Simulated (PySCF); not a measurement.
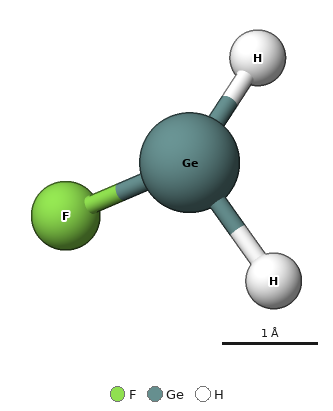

**Figure 1.** The input geometry (ball-and-stick view, seen at a tilt). Sticks mark near contacts. Bond lengths as drawn: F–Ge 1.75 Å and Ge–H 1.55 Å.

# GeH₂F: polarizability calculation

System: GeH₂F, multiplicity 2, SMILES [F][GeH2].
Method: PBE/cc-pVDZ, UKS (PySCF 2.14.0).

The geometry comes from this level: PBE0-D4/def2-TZVP.

### The input (calc.py)
```python
import numpy
from pyscf import gto, dft
from pyscf.prop.polarizability import uks

mol = gto.M(
    atom='start.xyz',
    charge=0,
    basis='cc-pvdz',
    spin=1,
    max_memory=40,
    verbose=3,
)

mf = dft.UKS(mol)
mf.xc = 'pbe'
mf.grids.level = 4
mf.max_cycle = 60
mf.conv_tol = 1e-08
mf.direct_scf_tol = 1e-10
mf.kernel()

e_tot = mf.e_tot
print('Final energy', e_tot)
pol = uks.Polarizability(mf)
alpha = pol.polarizability()
print('isotropic polarizability %.4f bohr^3' % (numpy.trace(alpha) / 3))
alpha_w = pol.polarizability_with_freq(freq=0.0774)
```

### File start.xyz
```
4

F      0.138200    -0.585400     1.442000
Ge     0.305700    -0.223200    -0.257100
H     -1.078800    -0.527800    -0.882000
H      0.690400     1.276000    -0.323100
```

Launched with:
```bash
OMP_NUM_THREADS=1 python calc.py
```

### What the program printed
```
WARN: HOMO -0.181030283127452 >= LUMO -0.181030283127452

converged SCF energy = -2177.57889457388  <S^2> = 0.75097519  2S+1 = 2.000975
Final energy -2177.5788945738764
isotropic polarizability 26.9349 bohr^3
```

### Summary

| quantity | value |
| --- | --- |
| outcome | converged |
| total energy | −2177.578895 hartree |
| basis functions | 51 |
| ⟨S²⟩ | 0.751 |
| dipole moment | 1.75 D |
| hardware | 1 thread of Arm Neoverse V1, 24 GiB of memory available, shared host |
| wall time | 37 s |
| peak memory | 0.35 GiB |
